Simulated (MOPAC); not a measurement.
C2H3F2N: frequency calculation (part 1 of 2)

C2H3F2N, SMILES N=CC(F)F, computed with PM6, closed shell (MOPAC 23.2.5).

The geometry was optimised with PM6.

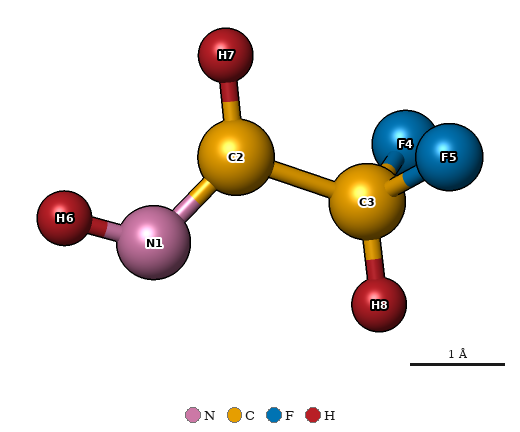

Fig. 1: The structure (ball-and-stick view, seen at a tilt; atoms are numbered from 1 in the order of the input). Bond lengths as drawn: C–C 1.53 Å, C–F 1.36 Å, C–H 1.10 to 1.12 Å, C–N 1.28 Å and H–N 1.02 Å.

### The input (c2h3f2n.mop)
```
PM6 CHARGE=0 THERMO FORCE AUX(PRECISION=6) T=10M THREADS=1
C2H3F2N, PM6

N -1.237726 1 0.919923 1 0.237976 1
C -0.105067 1 0.561271 1 -0.242498 1
C 0.396709 1 -0.814347 1 0.190624 1
F 0.648160 1 -1.567088 1 -0.910604 1
F 1.634737 1 -0.690390 1 0.733247 1
H -1.621845 1 1.827792 1 -0.016909 1
H 0.560719 1 1.108604 1 -0.928062 1
H -0.266175 1 -1.377183 1 0.888768 1
```

Run as:
```bash
mopac c2h3f2n.mop
```

### Output
```
MOPAC v23.2.5
PM6 CALCULATION RESULTS

 *  PM6        - The PM6 Hamiltonian to be used
 *
 *
 *
 *                 CHARGE ON SYSTEM = 0
 *
 *
 *
 *  FORCE      - FORCE CALCULATION SPECIFIED
 *  THREADS=1  - MULTI-THREADING NOT USED
 *  AUX        - OUTPUT AUXILIARY INFORMATION
 *  THERMO     - THERMODYNAMIC QUANTITIES TO BE CALCULATED
PM6 CHARGE=0 THERMO FORCE AUX(PRECISION=6) T=10M THREADS=1
 C2H3F2N, PM6

   ATOM   CHEMICAL          X               Y               Z
  NUMBER   SYMBOL      (ANGSTROMS)     (ANGSTROMS)     (ANGSTROMS)

     1       N         -1.23772600  *   0.91992300  *   0.23797600  *
     2       C         -0.10506700  *   0.56127100  *  -0.24249800  *
     3       C          0.39670900  *  -0.81434700  *   0.19062400  *
     4       F          0.64816000  *  -1.56708800  *  -0.91060400  *
     5       F          1.63473700  *  -0.69039000  *   0.73324700  *
     6       H         -1.62184500  *   1.82779200  *  -0.01690900  *
     7       H          0.56071900  *   1.10860400  *  -0.92806200  *
     8       H         -0.26617500  *  -1.37718300  *   0.88876800  *

          CARTESIAN COORDINATES

    NO.       ATOM           X           Y           Z

     1         N         -1.2377      0.9199      0.2380
     2         C         -0.1051      0.5613     -0.2425
     3         C          0.3967     -0.8143      0.1906
     4         F          0.6482     -1.5671     -0.9106
     5         F          1.6347     -0.6904      0.7332
     6         H         -1.6218      1.8278     -0.0169
     7         H          0.5607      1.1086     -0.9281
     8         H         -0.2662     -1.3772      0.8888

           Empirical Formula: C2 H3 N F2  =     8 atoms

      MOLECULAR POINT GROUP   :   Cs

      RHF CALCULATION, NO. OF DOUBLY OCCUPIED LEVELS = 15

          HEAT OF FORMATION =     -79.086897 KCALS/MOLE

          CARTESIAN COORDINATE DERIVATIVES

   NUMBER  ATOM         X            Y            Z

     1       N     -0.001364     0.003208     0.024831
     2       C      0.005587     0.000081    -0.020083
     3       C      0.002797    -0.004000    -0.012037
     4       F     -0.013130    -0.011110     0.005195
     5       F      0.000349     0.018957     0.002653
     6       H     -0.000674    -0.012615    -0.003122
     7       H     -0.010324     0.006762     0.011302
     8       H      0.016759    -0.001282    -0.008739

 DIPOLE           X         Y         Z       TOTAL
 POINT-CHG.    -1.242    -0.942    -0.010     1.559
 HYBRID         0.547    -1.017     0.002     1.155
 SUM           -0.695    -1.959    -0.008     2.078

          GRADIENT NORM =   0.05225

          MOLECULAR WEIGHT =   79.05

          ROTATIONAL CONSTANTS IN CM(-1)

          A =    0.32686993   B =    0.12408171   C =    0.09991568

           PRINCIPAL MOMENTS OF INERTIA IN UNITS OF 10**(-40)*GRAM-CM**2

          A =       85.6388   B =      225.5993   C =      280.1637

          ORIENTATION OF MOLECULE IN FORCE CALCULATION

    NO.       ATOM         X         Y         Z

     1          N      -1.8707   -0.9171   -0.0019
     2          C      -0.5891   -0.9171   -0.0019
     3          C       0.0769    0.4569   -0.0019
     4          F       0.9227    0.5453    1.0562
     5          F       0.9330    0.5410   -1.0519
     6          H      -2.3687   -1.8052   -0.0015
     7          H       0.1032   -1.7736   -0.0014
     8          H      -0.6132    1.3329   -0.0071

    FIRST DERIVATIVES WILL BE USED IN THE CALCULATION OF SECOND DERIVATIVES

          ESTIMATED TIME TO COMPLETE CALCULATION =        0.38 SECONDS

    FOR POINT-GROUP Cs   THERE ARE   2 UNIQUE SYMMETRY FUNCTIONS.

 STEP:   1 TIME =     0.01 SECS, INTEGRAL =      0.01 TIME LEFT:    599.98
 STEP:   2 TIME =     0.00 SECS, INTEGRAL =      0.01 TIME LEFT:    599.98
 STEP:   3 TIME =     0.01 SECS, INTEGRAL =      0.02 TIME LEFT:    599.98
 STEP:   4 TIME =     0.00 SECS, INTEGRAL =      0.02 TIME LEFT:    599.98
 STEP:   5 TIME =     0.01 SECS, INTEGRAL =      0.02 TIME LEFT:    599.97
 STEP:   6 TIME =     0.00 SECS, INTEGRAL =      0.02 TIME LEFT:    599.97
 STEP:   7 TIME =     0.01 SECS, INTEGRAL =      0.03 TIME LEFT:    599.96
 STEP:   8 TIME =     0.00 SECS, INTEGRAL =      0.03 TIME LEFT:    599.96
 STEP:   9 TIME =     0.01 SECS, INTEGRAL =      0.04 TIME LEFT:    599.95
 STEP:  10 TIME =     0.01 SECS, INTEGRAL =      0.05 TIME LEFT:    599.95
 STEP:  11 TIME =     0.00 SECS, INTEGRAL =      0.05 TIME LEFT:    599.95
 STEP:  12 TIME =     0.01 SECS, INTEGRAL =      0.05 TIME LEFT:    599.94
 STEP:  13                       INTEGRAL =      0.05 TIME LEFT:    599.94
 STEP:  14                       INTEGRAL =      0.05 TIME LEFT:    599.94
 STEP:  15                       INTEGRAL =      0.05 TIME LEFT:    599.94
 STEP:  16 TIME =     0.00 SECS, INTEGRAL =      0.05 TIME LEFT:    599.94
 STEP:  17 TIME =     0.01 SECS, INTEGRAL =      0.06 TIME LEFT:    599.93
 STEP:  18 TIME =     0.00 SECS, INTEGRAL =      0.06 TIME LEFT:    599.93
 STEP:  19 TIME =     0.01 SECS, INTEGRAL =      0.07 TIME LEFT:    599.92
 STEP:  20 TIME =     0.00 SECS, INTEGRAL =      0.07 TIME LEFT:    599.92
 STEP:  21 TIME =     0.01 SECS, INTEGRAL =      0.08 TIME LEFT:    599.91
 STEP:  22 TIME =     0.00 SECS, INTEGRAL =      0.08 TIME LEFT:    599.91
 STEP:  23 TIME =     0.01 SECS, INTEGRAL =      0.09 TIME LEFT:    599.91
 STEP:  24 TIME =     0.00 SECS, INTEGRAL =      0.09 TIME LEFT:    599.91

(To convert to Hartree/Bohr^2, multiply by (10^(-21) x N x a0^2)/(4.184 x 627.51) =  0.0642)

           FORCE MATRIX IN MILLIDYNES/ANGSTROM

                  N  1       C  2       C  3       F  4       F  5       H  6
 ------------------------------------------------------------------------------
     N    1  14.317823
     C    2  10.890288  16.242537
     C    3   1.054132   3.324197  13.459016
     F    4   0.086088   0.784674   5.553168   7.441425
     F    5   0.086611   0.784587   5.553469   1.570332   7.441425
     H    6   3.977063   1.059802   0.240357   0.045781   0.045623   4.423301
     H    7   0.999364   3.300437   0.621197   0.027729   0.027741   0.124574
     H    8   0.039875   0.556411   3.168913   0.688807   0.688645   0.005685

                  H  7       H  8
 ------------------------------
     H    7   4.142643
     H    8   0.048548   4.054807

          HEAT OF FORMATION =     -79.086897 KCALS/MOLE

          ZERO POINT ENERGY      31.314 KCAL/MOL

           NORMAL COORDINATE ANALYSIS (Total motion = 1 Angstrom)

   Root No.       1         2         3         4         5         6         7         8

                 1 A"      2 A"      1 A'      2 A'      3 A'      3 A"      4 A'      4 A"

                  64.1     334.5     366.2     412.5     592.0     800.5    1007.0    1058.3

           1   -0.0004   -0.0000   -0.0449    0.1048    0.0776    0.0001   -0.0025   -0.0002
           2    0.0005    0.0000   -0.1022    0.0485    0.0523   -0.0001   -0.0324    0.0002
           3    0.1366   -0.0001    0.0003    0.0002    0.0002   -0.0268    0.0001    0.0546
           4    0.0004   -0.0003   -0.0447    0.0956    0.0646    0.0003   -0.0182    0.0003
           5   -0.0005    0.0004    0.1112    0.0672   -0.0109   -0.0004   -0.1017   -0.0003
           6   -0.1034    0.0958   -0.0005    0.0000    0.0004   -0.0938    0.0003   -0.0789
           7    0.0002    0.0002   -0.0110    0.0088   -0.1464    0.0000   -0.0223    0.0000
           8   -0.0002   -0.0003    0.0917    0.0801    0.0611   -0.0000    0.1112   -0.0000
           9   -0.0539   -0.0674   -0.0005   -0.0003   -0.0008   -0.0010   -0.0005   -0.0088
          10   -0.0739   -0.0476    0.0273   -0.0802   -0.0008    0.0185    0.0185    0.0026
          11   -0.0138   -0.0756   -0.0291   -0.0711   -0.0405    0.0116   -0.0009    0.0025
          12    0.0067   -0.0221   -0.0127    0.0750   -0.1361    0.0181    0.0247    0.0037
          13    0.0738    0.0477    0.0273   -0.0798   -0.0017   -0.0186    0.0186   -0.0026
          14    0.0139    0.0754   -0.0293   -0.0717   -0.0397   -0.0115   -0.0009   -0.0025
          15    0.0070   -0.0225    0.0131   -0.0749    0.1362    0.0181   -0.0245    0.0037
          16   -0.0004   -0.0007    0.1398    0.1120   -0.0144   -0.0017   -0.3600    0.0011
          17    0.0005    0.0009   -0.2113    0.0463    0.1114    0.0022    0.1973   -0.0015
          18    0.1365    0.1969    0.0014    0.0002   -0.0002    0.5200   -0.0021   -0.3510
          19    0.0011   -0.0012    0.0336    0.1368    0.1169   -0.0008    0.1008   -0.0015
          20   -0.0014    0.0016    0.1590    0.0983    0.0391    0.0010    0.0148    0.0019
          21   -0.3274    0.3816   -0.0002    0.0000    0.0005    0.2364    0.0001    0.4477
          22    0.0002    0.0002    0.0851    0.0662   -0.1588   -0.0002    0.0770   -0.0002
          23   -0.0004   -0.0003    0.1546    0.1185    0.0360    0.0003    0.1589    0.0002
          24   -0.0911   -0.0741   -0.0006   -0.0002   -0.0008    0.0651   -0.0003    0.0486

   Root No.       9        10        11        12        13        14        15        16

                 5 A"      5 A'      6 A'      6 A"      7 A'      8 A'      9 A'     10 A'

                1135.5    1169.0    1206.1    1257.8    1269.8    1336.6    1782.4    2639.8

           1    0.0000    0.0116    0.0057    0.0000    0.0078   -0.0469   -0.2333   -0.0000
           2   -0.0001   -0.0105   -0.0128   -0.0000   -0.0386    0.0459   -0.0093   -0.0002
           3   -0.0029    0.0001    0.0001    0.0010    0.0002   -0.0003   -0.0005    0.0000
           4    0.0000   -0.0049   -0.0145    0.0001   -0.0058   -0.0165    0.2955   -0.0079
           5    0.0000   -0.0019    0.0467   -0.0002    0.0311   -0.0841    0.0324    0.0039
           6    0.0090    0.0000   -0.0002   -0.0356   -0.0001    0.0003    0.0008   -0.0001
           7   -0.0002    0.0559   -0.0191   -0.0008    0.1463    0.0601   -0.0074    0.0355
           8    0.0002   -0.0533   -0.0674    0.0010    0.0484    0.0387   -0.0061   -0.0447
           9    0.0488    0.0004    0.0002    0.2472    0.0002    0.0000    0.0000    0.0003
          10   -0.0460   -0.0339    0.0064   -0.0412   -0.0328   -0.0108   -0.0026    0.0017
          11    0.0106    0.0099    0.0017   -0.0099   -0.0079   -0.0024   -0.0025   -0.0009
          12   -0.0386   -0.0405    0.0078   -0.0621   -0.0391   -0.0128   -0.0030    0.0012
          13    0.0462   -0.0342    0.0064    0.0416   -0.0330   -0.0109   -0.0029    0.0017
          14   -0.0108    0.0102    0.0015    0.0095   -0.0077   -0.0022   -0.0023   -0.0009
          15   -0.0382    0.0401   -0.0078   -0.0619    0.0389    0.0127    0.0028   -0.0012
          16   -0.0000   -0.0787   -0.2068   -0.0002   -0.2423    0.2611   -0.2368    0.0016
          17    0.0000    0.0492    0.1345    0.0003    0.1321   -0.1725   -0.0058    0.0027
          18    0.0275   -0.0004   -0.0012    0.0729   -0.0012    0.0016   -0.0005   -0.0000
          19    0.0001    0.0567    0.3513   -0.0003   -0.0805    0.3154    0.1184    0.0897
          20   -0.0000    0.0379    0.3288    0.0005   -0.0285    0.2042   -0.1202   -0.1020
          21   -0.0080    0.0001   -0.0001    0.1108   -0.0000    0.0001    0.0007    0.0007
          22   -0.0026    0.5359   -0.0653    0.0012   -0.2194   -0.0356    0.0319   -0.4852
          23    0.0032    0.3379   -0.0991   -0.0016   -0.2192   -0.0414    0.0312    0.6236
          24    0.7819    0.0003    0.0001   -0.3821    0.0001    0.0001    0.0002   -0.0041

   Root No.      17        18

                11 A'     12 A'

                2685.9    2786.2

           1    0.0021   -0.0354
           2    0.0005   -0.0486
           3   -0.0000    0.0001
           4    0.0397    0.0028
           5   -0.0418   -0.0084
           6    0.0003    0.0001
           7    0.0050    0.0009
           8   -0.0115    0.0002
           9    0.0000   -0.0000
          10    0.0002    0.0001
          11   -0.0002    0.0000
          12    0.0001    0.0000
          13    0.0003    0.0001
          14   -0.0004    0.0000
          15   -0.0001   -0.0000
          16   -0.0308    0.4816
          17   -0.0436    0.7222
          18    0.0001   -0.0014
          19   -0.4691   -0.0336
          20    0.5824    0.0440
          21   -0.0038   -0.0003
          22   -0.0731   -0.0024
          23    0.1020    0.0061
          24   -0.0008   -0.0001

           MASS-WEIGHTED COORDINATE ANALYSIS (NORMAL COORDINATES)

   Root No.       1         2         3         4         5         6         7         8

                 1 A"      2 A"      1 A'      2 A'      3 A'      3 A"      4 A'      4 A"

                  64.1     334.5     366.2     412.5     592.0     800.5    1007.0    1058.3

           1   -0.0017   -0.0000   -0.2101    0.3672    0.2550    0.0004   -0.0128   -0.0010
           2    0.0021    0.0001   -0.4784    0.1698    0.1718   -0.0005   -0.1643    0.0013
           3    0.5802   -0.0006    0.0013    0.0007    0.0008   -0.1447    0.0004    0.3057
           4    0.0015   -0.0013   -0.1940    0.3102    0.1965    0.0015   -0.0856    0.0013
           5   -0.0018    0.0017    0.4820    0.2179   -0.0332   -0.0019   -0.4773   -0.0017
           6   -0.4068    0.4032   -0.0022    0.0001    0.0012   -0.4696    0.0014   -0.4090
           7    0.0006    0.0009   -0.0476    0.0287   -0.4456    0.0000   -0.1045    0.0001
           8   -0.0009   -0.0012    0.3974    0.2599    0.1860   -0.0000    0.5219   -0.0002
           9   -0.2118   -0.2836   -0.0021   -0.0010   -0.0024   -0.0052   -0.0024   -0.0455
          10   -0.3657   -0.2518    0.1486   -0.3273   -0.0029    0.1167    0.1092    0.0171
          11   -0.0683   -0.4002   -0.1584   -0.2901   -0.1550    0.0733   -0.0051    0.0164
          12    0.0330   -0.1172   -0.0692    0.3058   -0.5209    0.1138    0.1457    0.0243
          13    0.3653    0.2526    0.1491   -0.3256   -0.0066   -0.1174    0.1100   -0.0172
          14    0.0689    0.3992   -0.1596   -0.2926   -0.1518   -0.0724   -0.0054   -0.0162
          15    0.0348   -0.1190    0.0713   -0.3057    0.5214    0.1137   -0.1446    0.0244
          16   -0.0004   -0.0008    0.1756    0.1052   -0.0127   -0.0025   -0.4893    0.0017
          17    0.0005    0.0010   -0.2654    0.0436    0.0982    0.0032    0.2681   -0.0022
          18    0.1556    0.2401    0.0018    0.0002   -0.0002    0.7538   -0.0029   -0.5270
          19    0.0013   -0.0015    0.0423    0.1286    0.1031   -0.0011    0.1370   -0.0022
          20   -0.0016    0.0019    0.1997    0.0924    0.0344    0.0014    0.0201    0.0028
          21   -0.3730    0.4653   -0.0003    0.0000    0.0004    0.3427    0.0002    0.6721
          22    0.0003    0.0003    0.1069    0.0622   -0.1401   -0.0003    0.1047   -0.0002
          23   -0.0005   -0.0004    0.1941    0.1114    0.0317    0.0004    0.2160    0.0003
          24   -0.1038   -0.0904   -0.0008   -0.0002   -0.0007    0.0944   -0.0004    0.0729

   Root No.       9        10        11        12        13        14        15        16

                 5 A"      5 A'      6 A'      6 A"      7 A'      8 A'      9 A'     10 A'

                1135.5    1169.0    1206.1    1257.8    1269.8    1336.6    1782.4    2639.8

           1    0.0002    0.0559    0.0338    0.0001    0.0375   -0.2576   -0.6311   -0.0001
           2   -0.0003   -0.0505   -0.0754   -0.0001   -0.1863    0.2522   -0.0251   -0.0011
           3   -0.0124    0.0007    0.0006    0.0035    0.0012   -0.0016   -0.0014    0.0000
           4    0.0000   -0.0217   -0.0791    0.0004   -0.0258   -0.0836    0.7402   -0.0331
           5    0.0001   -0.0086    0.2547   -0.0005    0.1390   -0.4275    0.0811    0.0163
           6    0.0349    0.0001   -0.0011   -0.1160   -0.0004    0.0015    0.0021   -0.0002
           7   -0.0007    0.2494   -0.1044   -0.0026    0.6540    0.3056   -0.0187    0.1484
           8    0.0008   -0.2380   -0.3678    0.0034    0.2161    0.1969   -0.0152   -0.1868
           9    0.1904    0.0018    0.0011    0.8063    0.0011    0.0002    0.0001    0.0013
          10   -0.2257   -0.1902    0.0437   -0.1691   -0.1843   -0.0688   -0.0082    0.0091
          11    0.0520    0.0556    0.0117   -0.0408   -0.0445   -0.0156   -0.0078   -0.0049
          12   -0.1896   -0.2272    0.0534   -0.2548   -0.2199   -0.0820   -0.0094    0.0065
          13    0.2268   -0.1919    0.0443    0.1707   -0.1857   -0.0700   -0.0092    0.0090
          14   -0.0532    0.0572    0.0103    0.0388   -0.0434   -0.0143   -0.0072   -0.0047
          15   -0.1877    0.2251   -0.0535   -0.2540    0.2187    0.0813    0.0088   -0.0064
          16   -0.0000   -0.1018   -0.3270   -0.0002   -0.3136    0.3844   -0.1718    0.0019
          17    0.0000    0.0637    0.2126    0.0002    0.1710   -0.2539   -0.0042    0.0033
          18    0.0311   -0.0005   -0.0018    0.0689   -0.0016    0.0024   -0.0004   -0.0000
          19    0.0001    0.0733    0.5554   -0.0003   -0.1042    0.4644    0.0859    0.1086
          20   -0.0000    0.0490    0.5199    0.0004   -0.0369    0.3006   -0.0872   -0.1234
          21   -0.0091    0.0001   -0.0002    0.1047   -0.0000    0.0001    0.0005    0.0008
          22   -0.0029    0.6930   -0.1032    0.0011   -0.2840   -0.0524    0.0231   -0.5872
          23    0.0037    0.4370   -0.1567   -0.0015   -0.2838   -0.0609    0.0226    0.7547
          24    0.8844    0.0004    0.0002   -0.3611    0.0002    0.0002    0.0001   -0.0050

   Root No.      17        18

                11 A'     12 A'

                2685.9    2786.2

           1    0.0101   -0.1468
           2    0.0021   -0.2017
           3   -0.0001    0.0004
           4    0.1743    0.0106
           5   -0.1835   -0.0322
           6    0.0015    0.0002
           7    0.0220    0.0036
           8   -0.0504    0.0009
           9    0.0002   -0.0000
          10    0.0012    0.0003
          11   -0.0013    0.0002
          12    0.0008    0.0001
          13    0.0017    0.0003
          14   -0.0021    0.0000
          15   -0.0007   -0.0002
          16   -0.0392    0.5358
          17   -0.0554    0.8035
          18    0.0001   -0.0016
          19   -0.5960   -0.0374
          20    0.7399    0.0489
          21   -0.0049   -0.0003
          22   -0.0928   -0.0026
          23    0.1296    0.0068
          24   -0.0010   -0.0001

          DESCRIPTION OF VIBRATIONS

 VIBRATION          1    1A"         ATOM PAIR     ENERGY CONTRIBUTION    RADIAL
 FREQUENCY            64.15         N 1 -- C 2         +31.4% (600.3%)      0.0%
 TRANSITION DIPOLE   0.6267         C 2 -- C 3         +18.6% (461.9%)      0.0%
 TRAVEL (Ang.)       0.6241         F 4 -- F 5         +12.5% (378.4%)      0.0%
 REDUCED MASS        2.6992         C 3 -- H 8         +10.9% (352.9%)      0.0%
 EFFECTIVE MASS    264.9852
 FORCE CONSTANT      0.0065

 VIBRATION          2    2A"         ATOM PAIR     ENERGY CONTRIBUTION    RADIAL
 FREQUENCY           334.52         C 2 -- C 3         +26.6% (125.9%)      0.0%
 TRANSITION DIPOLE   0.5393         F 4 -- F 5         +16.1% ( 97.7%)      0.0%
 TRAVEL (Ang.)       0.2792         C 3 -- H 8         +12.8% ( 87.1%)      0.0%
 REDUCED MASS        2.5855         C 3 -- F 4         +11.6% ( 83.0%)      1.2%
 EFFECTIVE MASS     18.5841         C 3 -- F 5         +11.6% ( 83.0%)      1.3%
 FORCE CONSTANT      0.1705
```

Timing: the MOPAC run behind this (8 atoms in its input) took 0.12 s of wall time on one thread of Arm Neoverse N1. The host was shared, so the time is rough.
